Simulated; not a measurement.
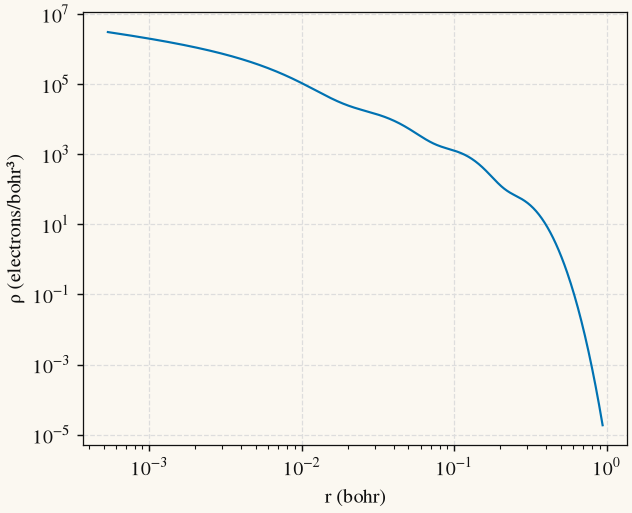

The Pu⁵⁷⁺ ion in the configuration [Kr] 4d1. Method: scalar-relativistic Kohn-Sham, PBE, spin-unpolarised, spherical densities, point nucleus; computed with the in-house radial solver.

The plot shows the electron density ρ(r) on a logarithmic scale.

Question: Read the plot.

Answer: The density falls from 3.1×10⁶ electrons/bohr³ at the inner end (r = 0.00053 bohr) to 0.001 at r = 0.791 bohr, a common measure of the size of an atom or ion. The steps in the slope mark the shells; the radial density has its minima at 0.017 and 0.074 bohr.

Timing: the run behind this took 0.16 s of wall time on one thread (processor not recorded).
